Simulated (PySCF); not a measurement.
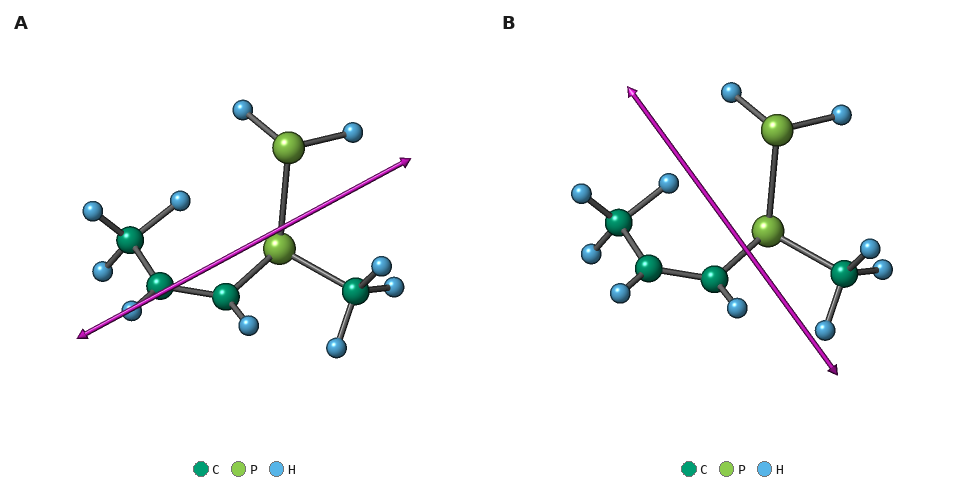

The double arrows show the directions of two transition dipoles from the ground state (lengths mean nothing). Geometry: a distorted geometry made from a computed GFN2-xTB structure, not a minimum. Level of theory: TDDFT ωB97X-D/def2-SVPD, vertical, gas phase, core orbitals frozen in the response (PySCF 2.14.0).

Question: One belongs to singlet state 2 and one to singlet state 3. Which is which?

Answer: A: state 2, 4.83 eV (257 nm), oscillator strength 0.022, of mixed character, with the largest part HOMO → LUMO+2 (weight 0.48).
B: state 3, 5.12 eV (242 nm), oscillator strength 0.025, of mixed character, with the largest part HOMO → LUMO+1 (weight 0.48).

The TDDFT wB97X-D/def2-SVPD run behind this (16 atoms in its input) needed 35 s (wall time) on one thread (processor not recorded).
